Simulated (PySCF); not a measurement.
B2SiH2Cl2F2: NMR shielding calculation

B2SiH2Cl2F2, computed with GIAO PBE0/pcSseg-1 NMR shielding, non-relativistic, gas phase (PySCF 2.14.0).

The geometry comes from this level: PBE0-D3(BJ)/def2-SVP. It belongs to a series of runs on one base structure; here: H on Si replaced by BCl2. Figures and captions count atoms from 1; the log counts them from 0 in places.

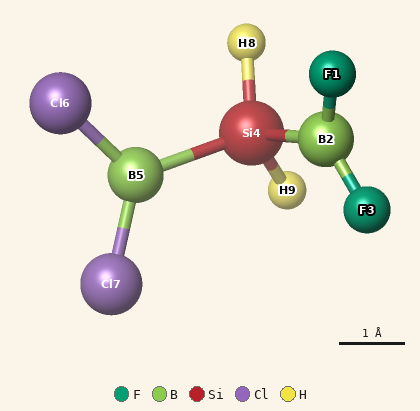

*The input geometry (ball-and-stick view, seen at a tilt; atoms are numbered from 1 in the order of the input).*

Summary:

```csv
quantity,value
outcome,converged
total energy,−1459.917265 hartree
HOMO,−8.55 eV
LUMO,−2.53 eV
dipole moment,1.08 D
"isotropic shielding, F",184.9 to 185.0 ppm
"isotropic shielding, B",22.7 to 69.7 ppm
"isotropic shielding, Si",453.8 ppm
"isotropic shielding, Cl",536.4 to 538.3 ppm
"isotropic shielding, H",27.6 ppm
hardware,"1 CPU thread, shared host"
wall time,17 s
peak memory,0.9 GiB
```

The input:
```
{"job": {"kind": "nmr", "xc": "PBE0", "basis": "pcSseg-1"}, "charge": 0, "multiplicity": 1}
F     -2.121922     1.013794    -0.839904
B     -1.450355    -0.039539    -0.417992
F     -1.771636    -1.200684    -0.955582
Si     0.066387     0.125223     0.928635
B      1.715513     0.399456    -0.208869
Cl     2.211244     2.008496    -0.677139
Cl     2.605757    -0.969284    -0.832339
H     -0.167300     1.299123     1.822729
H      0.176687    -1.131111     1.729720
```

The first line tells a small driver script what to run in PySCF; the rest is the geometry in Å.

Launch command:
```bash
OMP_NUM_THREADS=1 python <driver script> task.json out
```

The program's output:
```
coarse grid: 10456 points
cycle   1  E = -1459.8003932333  dE =  6.678e-01  |g| = 6.314e-01  |ddm| = 2.783e+00
cycle   2  E = -1459.7182174211  dE =  8.218e-02  |g| = 9.674e-01  |ddm| = 9.200e-01
cycle   3  E = -1459.8721476634  dE = -1.539e-01  |g| = 2.549e-02  |ddm| = 5.649e-01
cycle   4  E = -1459.8722579600  dE = -1.103e-04  |g| = 1.517e-02  |ddm| = 4.504e-02
cycle   5  E = -1459.8723180460  dE = -6.009e-05  |g| = 4.909e-03  |ddm| = 2.008e-02
cycle   6  E = -1459.8723241649  dE = -6.119e-06  |g| = 1.743e-03  |ddm| = 5.551e-03
final grid: 91792 points
cycle   7  E = -1459.9172600530  dE = -5.190e-05  |g| = 5.149e-03  |ddm| = 1.520e-02
cycle   8  E = -1459.9172562982  dE =  3.755e-06  |g| = 6.160e-03  |ddm| = 8.800e-03
cycle   9  E = -1459.9172651868  dE = -8.889e-06  |g| = 7.969e-04  |ddm| = 5.383e-03
cycle  10  E = -1459.9172653118  dE = -1.250e-07  |g| = 1.441e-04  |ddm| = 7.998e-04
cycle  11  E = -1459.9172653163  dE = -4.419e-09  |g| = 4.990e-05  |ddm| = 1.935e-04
cycle  12  E = -1459.9172653167  dE = -4.734e-10  |g| = 1.923e-05  |ddm| = 4.738e-05
```

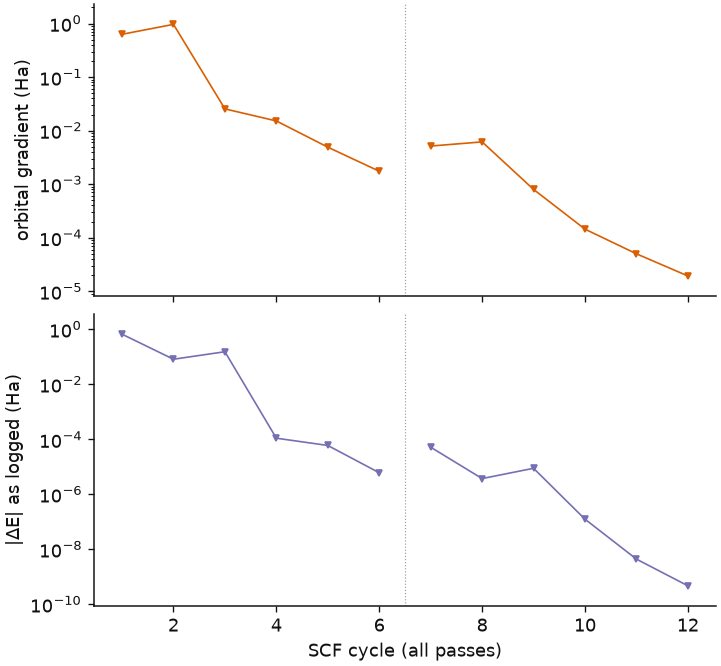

*Convergence of the self-consistent field: orbital gradient and size of the energy change against the SCF cycle. The dotted line marks the change from a coarse to the final integration grid.*

The first 6 cycles use a coarse grid, the final grid takes over at cycle 7, and the field converges after 12 cycles in all.

```
converged SCF energy = -1459.9172653167

GIAO shielding tensors (ppm)
atom      isotropic    diamagn.    paramagn.     s11        s22        s33       span
  0 F      185.018     468.000    -282.982    -40.805    262.782    333.076    373.882
  1 B       69.659     196.033    -126.374     44.564     81.103     83.309     38.745
  2 F      184.920     468.471    -283.551    -41.106    262.665    333.199    374.305
  3 Si     453.770     879.885    -426.116    422.241    465.122    473.946     51.705
  4 B       22.681     195.235    -172.555    -44.769     21.873     90.938    135.706
  5 Cl     536.387    1147.504    -611.117    130.029    606.991    872.142    742.113
  6 Cl     538.349    1147.734    -609.385    132.799    607.906    874.342    741.544
  7 H       27.653      27.966      -0.314     24.471     25.836     32.650      8.179
  8 H       27.637      27.983      -0.346     24.472     25.833     32.608      8.136
```

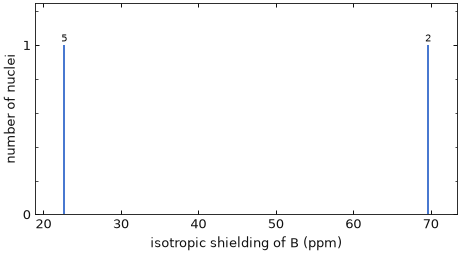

*Isotropic shieldings of the boron nuclei in this fixed geometry, labelled by atom number; shielding grows to the right, so chemical shift grows to the left.*

The least shielded is B5 (22.7 ppm), the most shielded B2 (69.7 ppm).

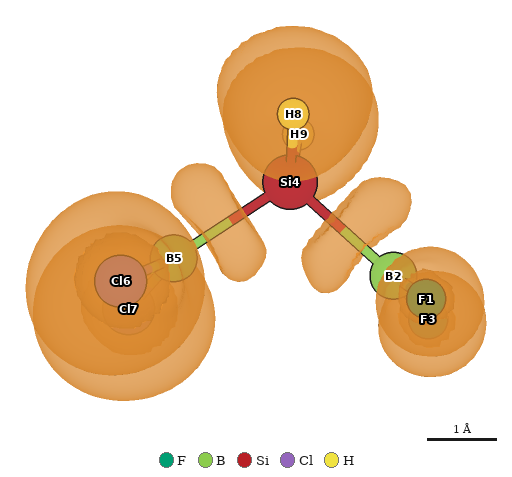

*Isosurface of the ELF at 0.75 (orange), seen at a tilt. Core shells and regions of very low density are left out.*



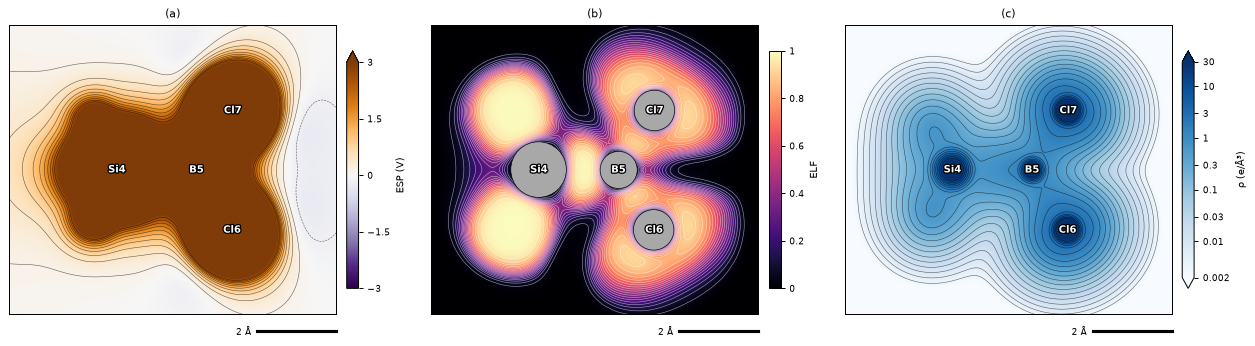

*(a) electrostatic potential; (b) electron localisation function; (c) electron density on the plane of atoms Cl6, B5 and Cl7. Grey discs, where drawn, cover atomic cores.*

The section cuts through Si, B and Cl sites. The potential has no marked negative region in this plane.

Hardware: one thread of Arm Neoverse V2. The machine was shared with other jobs.
